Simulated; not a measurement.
## BSiH6OF: geometry relaxation

- system: BSiH6OF
- method: RKS PBE0/6-31G*

The input holds or restrains some coordinates. It belongs to a series of runs on one base structure; here: pulled along the bonds that form and break, towards end A.

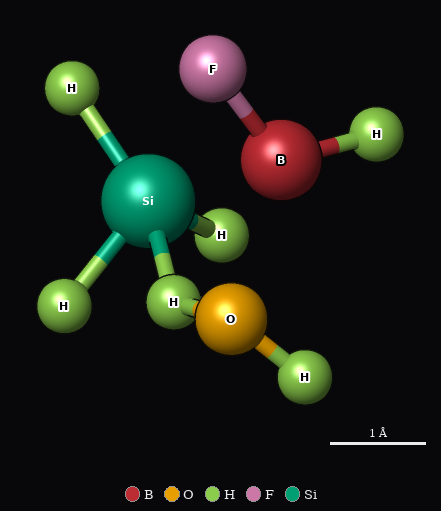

Figure 1. The structure as given in the input (ball-and-stick view, seen at a tilt).

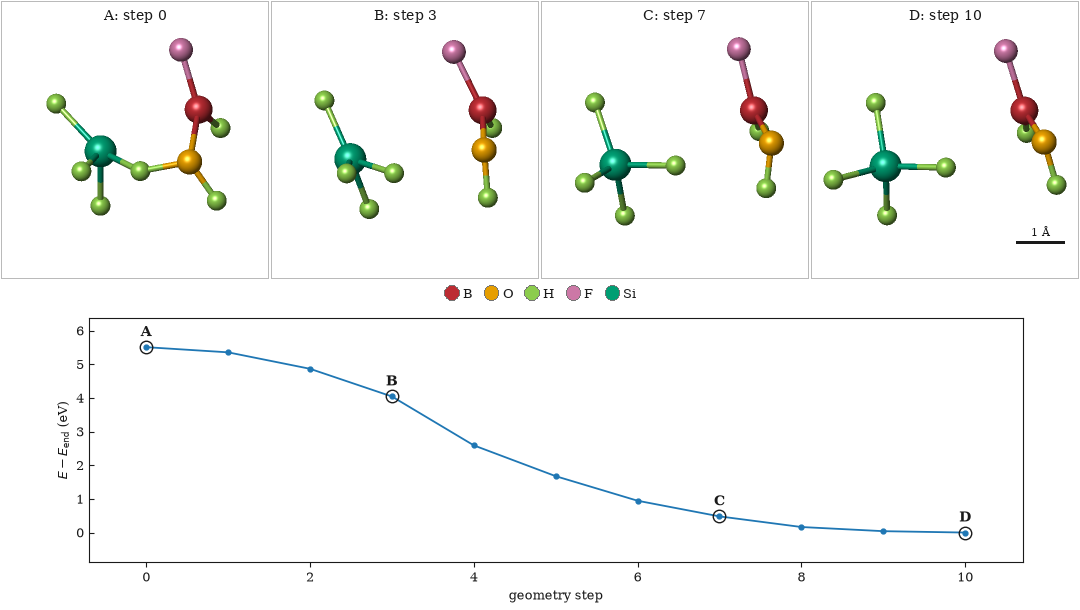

Figure 2. Frames of the restrained relaxation (ball-and-stick view, seen at a tilt) above the curves, on which the letters mark them (the first geometry is step 0 here and step 1 in the log).

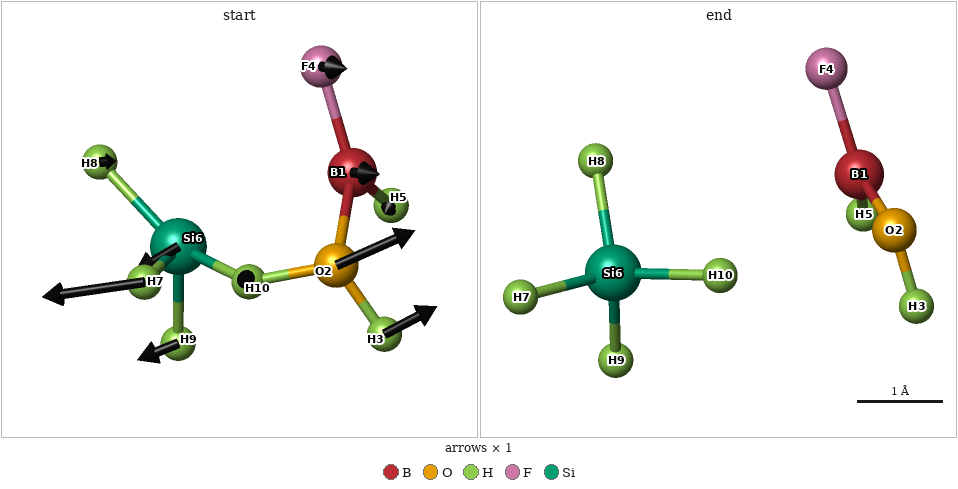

Figure 3. Before (left) and after (right) the restrained relaxation, at one scale (ball-and-stick view, seen at a tilt). The black arrows give the displacements, at true length. The energy falls by 5.509 eV in 10 geometry steps. The largest force component goes from 6.5 to 0.94 eV/Å. The atom that moves furthest after the best rigid fit is H7 (1.27 Å). By element the largest moves are H 1.27 Å, O 1.03 Å, Si 0.62 Å, F 0.40 Å, B 0.39 Å. Among the contacts that change: O2–H10 1.121 → 2.223 Å, B1–O2 1.760 → 1.378 Å, Si6–H10 1.423 → 1.471 Å, O2–H3 1.010 → 0.963 Å. Bonds break: O2–H10 (1.12 → 2.22 Å). Among the angles that change: H7–Si6–H10 52.4° → 108.3°, H8–Si6–H10 146.8° → 110.5°, H9–Si6–H10 103.3° → 109.1°. (Atoms are counted from 1 in the order of the input.)

These pictures come from the run below.

Input file:
```yaml
crystal:
  periodic: [false, false, false]
  atoms:
    - { symbol: B, position_ang: [0.0, 0.0, 0.0] }
    - { symbol: O, position_ang: [0.0, 0.0, 1.76] }
    - { symbol: H, position_ang: [-0.9095, -0.2814, 2.0971] }
    - { symbol: F, position_ang: [1.1431, 0.0, -0.66] }
    - { symbol: H, position_ang: [-1.0305, 0.0, -0.595] }
    - { symbol: Si, position_ang: [0.1008, 2.1328, 0.7095] }
    - { symbol: H, position_ang: [0.6771, 2.1737, 2.0503] }
    - { symbol: H, position_ang: [0.9351, 2.9107, -0.2019] }
    - { symbol: H, position_ang: [-1.2441, 2.7001, 0.741] }
    - { symbol: H, position_ang: [0.0529, 1.1188, 1.7067] }
basis:
  gaussian: { orbitals: "6-31G*" }
hamiltonian:
  xc: pbe0
relax:
  f_tol: 0.15
  max_steps: 25
  restrain:
    - { distance: [0, 5], at: 3.15, k: 30.0 }
    - { distance: [9, 1], at: 2.21, k: 30.0 }
    - { distance: [0, 1], at: 1.41, k: 30.0 }
    - { distance: [9, 5], at: 1.46, k: 30.0 }
```

Launch command:
```bash
dft run input.yaml --threads 1 --pin off --max-ram 2048MiB --backend cpu --events-out ev --progress --plain --runs-dir out
```

Log:
```
The last accepted step is kept in [file] (removed where the run ends without a failure and the disk answers)
Engine: dft, aarch64-unknown-linux-gnu
Functional definition: PBE0
  parameter a = 0.25
  parameter kappa = 0.804
  parameter beta = 0.06672455060314922
  exchange = (1 - a)*pbe_x(kappa = kappa, mu = beta*pi^2/3) + a*exact_x
  correlation = pbe_c(beta = beta)
814 factors; integrals over basis functions are off by at most 6.4e-4 eV
mean field evaluation 1: about -13399.3736 eV, gradient 4.0e1 eV
mean field evaluation 2: about -13396.3434 eV, gradient 5.9e1 eV
mean field evaluation 4: about -13402.1092 eV, gradient 2.8e0 eV
mean field evaluation 8: about -13402.1414 eV, gradient 5.3e-2 eV
mean field evaluation 16: about -13402.1414 eV, gradient 2.2e-5 eV
mean field -13402.14142827 eV, -492.5196131911 hartree, gradient 2.2e-5 eV, S^2 0.000000; 0 other end points of the search recorded, 0 dependent functions left out
the calculation of the forces begins
reference -13402.14145262 eV, -492.5196140862 hartree; 21, 21 occupied and 55, 55 virtual orbitals, 814 factors
relax step   1: F+E_penalty+E_count = -13402.14142827 eV  Δ(F+E_penalty+E_count) = +0.000e0 eV  max|allowed force component| = 6.493e0 eV/Å  E_restraint = 31.78717327 eV  max|allowed force component, restraints' pulls added| = 3.604e1 eV/Å  Δτ_max = 0.0000 Å  (25 SCF iters, accepted)
  distance B 0 - Si 5 = 2.2500 Å
  distance H 9 - O 1 = 1.1213 Å
  distance B 0 - O 1 = 1.7600 Å
  distance H 9 - Si 5 = 1.4230 Å
these checks for a lower state are left out or cut short: starts, cluster_reference, orbital_swaps, neighbouring_geometries, increment
814 factors; integrals over basis functions are off by at most 8.3e-4 eV
mean field -13402.29524051 eV, -492.5252656866 hartree, gradient 2.0e-5 eV, S^2 0.000000; 0 other end points of the search recorded, 0 dependent functions left out
[... from here on the field's lines of each further geometry are left out, up to the last ...]
relax step   2: F+E_penalty+E_count = -13402.29524051 eV  Δ(F+E_penalty+E_count) = -1.538e-1 eV  max|allowed force component| = 3.588e0 eV/Å  E_restraint = 15.84607470 eV  max|allowed force component, restraints' pulls added| = 2.611e1 eV/Å  Δτ_max = 0.1949 Å  (35 SCF iters, accepted)
relax step   3: F+E_penalty+E_count = -13402.78446635 eV  Δ(F+E_penalty+E_count) = -4.892e-1 eV  max|allowed force component| = 2.692e0 eV/Å  E_restraint = 5.78134658 eV  max|allowed force component, restraints' pulls added| = 1.603e1 eV/Å  Δτ_max = 0.1949 Å  (34 SCF iters, accepted)
relax step   4: F+E_penalty+E_count = -13403.60705499 eV  Δ(F+E_penalty+E_count) = -8.226e-1 eV  max|allowed force component| = 2.769e0 eV/Å  E_restraint = 0.97544464 eV  max|allowed force component, restraints' pulls added| = 6.773e0 eV/Å  Δτ_max = 0.1948 Å  (33 SCF iters, accepted)
relax step   5: F+E_penalty+E_count = -13405.05967332 eV  Δ(F+E_penalty+E_count) = -1.453e0 eV  max|allowed force component| = 2.444e0 eV/Å  E_restraint = 0.07153653 eV  max|allowed force component, restraints' pulls added| = 2.444e0 eV/Å  Δτ_max = 0.1949 Å  (29 SCF iters, accepted)
relax step   6: F+E_penalty+E_count = -13405.97513242 eV  Δ(F+E_penalty+E_count) = -9.155e-1 eV  max|allowed force component| = 2.172e0 eV/Å  E_restraint = 0.02619388 eV  max|allowed force component, restraints' pulls added| = 2.172e0 eV/Å  Δτ_max = 0.1956 Å  (27 SCF iters, accepted)
relax step   7: F+E_penalty+E_count = -13406.70497892 eV  Δ(F+E_penalty+E_count) = -7.298e-1 eV  max|allowed force component| = 1.579e0 eV/Å  E_restraint = 0.01083536 eV  max|allowed force component, restraints' pulls added| = 1.579e0 eV/Å  Δτ_max = 0.1906 Å  (26 SCF iters, accepted)
relax step   8: F+E_penalty+E_count = -13407.16999430 eV  Δ(F+E_penalty+E_count) = -4.650e-1 eV  max|allowed force component| = 1.018e0 eV/Å  E_restraint = 0.00905730 eV  max|allowed force component, restraints' pulls added| = 1.012e0 eV/Å  Δτ_max = 0.2000 Å  (26 SCF iters, accepted)
relax step   9: F+E_penalty+E_count = -13407.48574001 eV  Δ(F+E_penalty+E_count) = -3.157e-1 eV  max|allowed force component| = 8.023e-1 eV/Å  E_restraint = 0.02020026 eV  max|allowed force component, restraints' pulls added| = 5.130e-1 eV/Å  Δτ_max = 0.1949 Å  (27 SCF iters, accepted)
relax step  10: F+E_penalty+E_count = -13407.60948866 eV  Δ(F+E_penalty+E_count) = -1.237e-1 eV  max|allowed force component| = 8.297e-1 eV/Å  E_restraint = 0.01843461 eV  max|allowed force component, restraints' pulls added| = 2.900e-1 eV/Å  Δτ_max = 0.2000 Å  (27 SCF iters, accepted)
the calculation of the forces begins
reference -13407.65058027 eV, -492.7220707929 hartree; 21, 21 occupied and 55, 55 virtual orbitals, 814 factors
relax step  11: F+E_penalty+E_count = -13407.65055600 eV  Δ(F+E_penalty+E_count) = -4.107e-2 eV  max|allowed force component| = 9.372e-1 eV/Å  E_restraint = 0.02151125 eV  max|allowed force component, restraints' pulls added| = 1.128e-1 eV/Å  Δτ_max = 0.1495 Å  (26 SCF iters, accepted)
  distance B 0 - Si 5 = 3.1607 Å
  distance H 9 - O 1 = 2.2232 Å
  distance B 0 - O 1 = 1.3779 Å
  distance H 9 - Si 5 = 1.4708 Å
814 factors; integrals over basis functions are off by at most 7.2e-4 eV
mean field evaluation 96: about -13407.6300 eV, gradient 5.7e-1 eV
mean field -13407.65055600 eV, -492.7220699010 hartree, gradient 1.7e-5 eV, S^2 0.000000; 1 other end points of the search recorded, 0 dependent functions left out
the calculation of the forces begins
reference -13407.65058027 eV, -492.7220707929 hartree; 21, 21 occupied and 55, 55 virtual orbitals, 814 factors
Total energy: -13407.65058027 eV, -492.7220707929 hartree
Atom 0 at    -0.018873    -0.360591     0.122142 Å, force     0.068775    -0.793976     0.813875 eV/Å
Atom 1 at    -0.061790    -0.964714     1.359832 Å, force     0.042456     0.081534    -0.937171 eV/Å
Atom 2 at    -0.949547    -0.929241     1.731891 Å, force    -0.065545    -0.027911     0.004377 eV/Å
Atom 3 at     1.155966    -0.344214    -0.491840 Å, force    -0.080498     0.034317     0.001675 eV/Å
Atom 4 at    -0.986955     0.066738    -0.437213 Å, force    -0.023748     0.006989    -0.046271 eV/Å
Atom 5 at     0.119247     2.654757     1.059517 Å, force     0.059353     0.573814     0.040120 eV/Å
Atom 6 at     0.845679     3.414197     2.113237 Å, force    -0.012649     0.044488    -0.017636 eV/Å
Atom 7 at     0.859977     2.746422    -0.224203 Å, force     0.000025    -0.029581    -0.014046 eV/Å
Atom 8 at    -1.247905     3.217946     0.882026 Å, force     0.002356    -0.003458     0.008143 eV/Å
Atom 9 at     0.009101     1.253399     1.492311 Å, force     0.009476     0.113785     0.146934 eV/Å
Dipole moment:    -0.435861     0.069382     0.154844 e Å
```

Trajectory as extended XYZ (Å, eV, eV/Å), 11 frames, from step=1 to step=11:
```
10
Properties=species:S:1:pos:R:3:forces:R:3 step=1 energy=-13402.14143
B     0.0000    0.0000    0.0000   -0.5621   5.1979   1.2862
O     0.0000    0.0000    1.7600   -1.8052  -3.4553   0.6912
H    -0.9095   -0.2814    2.0971    1.3898   0.1537  -0.4119
F     1.1431    0.0000   -0.6600    1.3880  -2.1741  -0.2372
H    -1.0305    0.0000   -0.5950   -0.3814  -1.4257   0.4013
Si    0.1008    2.1328    0.7095   -0.6420   4.3114  -6.4934
H     0.6771    2.1737    2.0503    0.2765   0.7245   0.9726
H     0.9351    2.9107   -0.2019    0.5113   0.6832   0.0079
H    -1.2441    2.7001    0.7410   -0.5398   0.7064   0.4798
H     0.0529    1.1188    1.7067    0.3649  -4.7220   3.3034
10
Properties=species:S:1:pos:R:3:forces:R:3 step=2 energy=-13402.29524
B    -0.0063   -0.1287    0.0201   -0.2266   3.5878   2.2957
O    -0.0175   -0.1748    1.6903   -0.4737  -2.4334  -0.9545
H    -0.9126   -0.2997    2.0965    0.7091  -0.4330  -0.9168
F     1.1474   -0.0305   -0.6537   -0.2081  -1.5220   0.8648
H    -1.0345   -0.0213   -0.5877   -0.0422  -1.0771   0.2574
Si    0.1038    2.3269    0.7268   -1.0378   1.2879  -2.1853
H     0.6827    2.1900    2.0656    0.3944   1.3065   1.4539
H     0.9527    2.9374   -0.2146    1.2258   0.7707  -0.7464
H    -1.2650    2.7216    0.7475   -1.0859   1.1297   0.3793
H     0.0742    1.2337    1.7167    0.7449  -2.6172  -0.4481
10
Properties=species:S:1:pos:R:3:forces:R:3 step=3 energy=-13402.78447
B    -0.0154   -0.2324    0.0605   -0.3537   2.1521   2.6923
O    -0.0246   -0.3524    1.6102   -0.4122  -2.0267  -2.3857
H    -0.9106   -0.3078    2.0821    1.2159  -0.3847  -1.5762
F     1.1349   -0.0418   -0.6348   -0.8962  -1.2156   1.4490
H    -1.0313   -0.0303   -0.5826    0.2642  -0.9246   0.4102
Si    0.0989    2.4621    0.7503   -0.6227   0.8945   0.3103
H     0.6874    2.2089    2.0840    0.6755   2.1490   1.5646
H     0.9682    2.9427   -0.2260    1.3744   0.2579  -1.2095
H    -1.2807    2.7355    0.7505   -1.4600   1.0744   0.2340
H     0.0980    1.3701    1.7135    0.2147  -1.9764  -1.4890
10
Properties=species:S:1:pos:R:3:forces:R:3 step=4 energy=-13403.60706
B    -0.0322   -0.3211    0.1065   -0.3465   2.0783   0.8096
O    -0.0380   -0.5212    1.5139   -0.7593  -0.8020  -0.9282
H    -0.8825   -0.3121    2.0416    1.6328  -0.6985  -1.8838
F     1.1133   -0.0609   -0.6007   -0.9024  -1.2643   1.4842
H    -1.0246   -0.0459   -0.5728    0.3001  -0.9011   0.6032
Si    0.0972    2.5917    0.7959    0.0219   1.1982   0.7187
H     0.7037    2.2628    2.1176    0.7941   2.6061   1.3779
H     0.9920    2.9348   -0.2511    0.7847  -0.2665  -0.8968
H    -1.3100    2.7540    0.7536   -1.1965   0.8185   0.1145
H     0.1060    1.4726    1.7032   -0.3289  -2.7686  -1.3993
10
Properties=species:S:1:pos:R:3:forces:R:3 step=5 energy=-13405.05967
B    -0.0654   -0.2889    0.1273    0.7747   0.2669   0.0307
O    -0.0647   -0.6871    1.4540    0.3531  -0.1678  -0.9834
H    -0.8241   -0.3700    1.9663    0.0018  -0.3574  -0.4916
F     1.1124   -0.1458   -0.5553   -1.0907  -0.6071   1.1251
H    -1.0358   -0.0910   -0.5612   -0.0675  -0.0900   0.3674
Si    0.1113    2.7344    0.8705    0.0152  -0.1739   0.7542
H     0.7297    2.4379    2.1991    0.5074   2.4444   0.7409
H     1.0152    2.8949   -0.2927   -0.1506  -0.2698   0.1117
H    -1.3614    2.8115    0.7655    0.0670   0.6488   0.0575
H     0.1077    1.4590    1.6342   -0.4104  -1.6941  -1.7125
10
Properties=species:S:1:pos:R:3:forces:R:3 step=6 energy=-13405.97513
B    -0.0687   -0.3053    0.1267    0.7306  -0.1625   0.4129
O    -0.0691   -0.7750    1.4317   -0.0096   0.2261  -0.8544
H    -0.8182   -0.4166    1.9406    0.1666  -0.4948  -0.4485
F     1.1083   -0.1754   -0.5293   -0.7554  -0.4629   0.6762
H    -1.0418   -0.0866   -0.5405   -0.1367   0.0485   0.2369
Si    0.1188    2.7475    0.9081    0.1235  -1.0854   0.9867
H     0.7631    2.6222    2.2553    0.2398   2.1725   0.2371
H     1.0010    2.8799   -0.2796   -0.1639   0.0386   0.1605
H    -1.3543    2.8639    0.7746    0.1079   0.7917   0.0281
H     0.0857    1.4001    1.5199   -0.3029  -1.0718  -1.4356
10
Properties=species:S:1:pos:R:3:forces:R:3 step=7 energy=-13406.70498
B    -0.0650   -0.3258    0.1256    0.2877  -0.5588   0.7897
O    -0.0732   -0.8500    1.4153   -0.0452   0.4753  -0.9663
H    -0.8128   -0.4670    1.9170    0.0833  -0.5256  -0.2845
F     1.1033   -0.2166   -0.5129   -0.2492  -0.3220   0.2506
H    -1.0469   -0.0811   -0.5203   -0.0853   0.1188   0.1944
Si    0.1224    2.7091    0.9371    0.1410  -0.7703   1.0374
H     0.7864    2.8086    2.2875   -0.0591   1.5795  -0.2563
H     0.9857    2.8976   -0.2570   -0.1277   0.1103   0.1336
H    -1.3409    2.9441    0.7828    0.2140   0.6889   0.0347
H     0.0657    1.3357    1.4325   -0.1596  -0.7961  -0.9332
10
Properties=species:S:1:pos:R:3:forces:R:3 step=8 energy=-13407.16999
B    -0.0235   -0.3578    0.1297    0.1405  -0.9197   0.5750
O    -0.0547   -0.9065    1.4066   -0.0008   0.5527  -0.9853
H    -0.8059   -0.5280    1.8919    0.0739  -0.4579  -0.1843
F     1.1244   -0.4111   -0.5540   -0.3495  -0.0601   0.3768
H    -1.0006    0.0072   -0.4687    0.0384   0.0945   0.1505
Si    0.0990    2.6841    0.9569    0.0986  -0.1541   1.0181
H     0.7798    2.9398    2.2758   -0.1156   1.0124  -0.3603
H     0.9480    2.9462   -0.2337   -0.1019  -0.0318   0.0700
H    -1.3306    3.0916    0.8236    0.2531   0.3997   0.0077
H    -0.0109    1.2893    1.3796   -0.0368  -0.4358  -0.6681
10
Properties=species:S:1:pos:R:3:forces:R:3 step=9 energy=-13407.48574
B    -0.0284   -0.3985    0.1347    0.2213  -0.5421   0.5651
O    -0.0384   -0.9699    1.3944   -0.3821   0.5154  -0.8023
H    -0.8397   -0.6666    1.8576    0.2506  -0.4621  -0.1716
F     1.1245   -0.4046   -0.5326   -0.2372  -0.1532   0.1255
H    -1.0001    0.0424   -0.4232    0.0429  -0.1557   0.0944
Si    0.1059    2.6558    0.9915    0.0938   0.6499   0.7079
H     0.7881    3.1335    2.2555   -0.2288   0.2778  -0.4759
H     0.9286    2.9365   -0.2164   -0.0588  -0.0980   0.0679
H    -1.2875    3.1889    0.8325    0.2728   0.0721   0.0404
H    -0.0282    1.2373    1.3137    0.0255  -0.1042  -0.1513
10
Properties=species:S:1:pos:R:3:forces:R:3 step=10 energy=-13407.60949
B    -0.0247   -0.3754    0.1332    0.0934  -0.7962   0.6903
O    -0.0281   -0.9690    1.3793   -0.2863   0.2724  -0.8297
H    -0.8958   -0.8484    1.7959    0.2140  -0.1863  -0.1116
F     1.1289   -0.3503   -0.5218   -0.0501  -0.0181   0.0561
H    -1.0092    0.0223   -0.4220   -0.0377  -0.0088   0.0281
Si    0.1159    2.6580    1.0279    0.0572   0.6589   0.2772
H     0.8161    3.2889    2.1893   -0.0831   0.1063  -0.1696
H     0.9103    2.8395   -0.2145   -0.0082  -0.0892   0.0171
H    -1.2444    3.2416    0.8406    0.0780   0.0269   0.0237
H    -0.0440    1.2475    1.3997    0.0229   0.0342   0.0184
10
Properties=species:S:1:pos:R:3:forces:R:3 step=11 energy=-13407.65056
B    -0.0189   -0.3606    0.1221    0.0688  -0.7940   0.8139
O    -0.0618   -0.9647    1.3598    0.0425   0.0815  -0.9372
H    -0.9495   -0.9292    1.7319   -0.0655  -0.0279   0.0044
F     1.1560   -0.3442   -0.4918   -0.0805   0.0343   0.0017
H    -0.9870    0.0667   -0.4372   -0.0237   0.0070  -0.0463
Si    0.1192    2.6548    1.0595    0.0594   0.5738   0.0401
H     0.8457    3.4142    2.1132   -0.0126   0.0445  -0.0176
H     0.8600    2.7464   -0.2242    0.0000  -0.0296  -0.0140
H    -1.2479    3.2179    0.8820    0.0024  -0.0035   0.0081
H     0.0091    1.2534    1.4923    0.0095   0.1138   0.1469
```

Summary:

| quantity | value |
| --- | --- |
| outcome | converged under the restraints of the input |
| total energy | −13407.6506 eV |
| mean-field energy | −13407.6506 eV |
| largest force (length of the vector) at the end, held atoms and coordinates included | 1.139 eV/Å |
| hardware | 1 thread of Arm Neoverse V2, 24 GiB of memory available, shared host |
| wall time | 42 s |
| peak memory | 0.14 GiB |
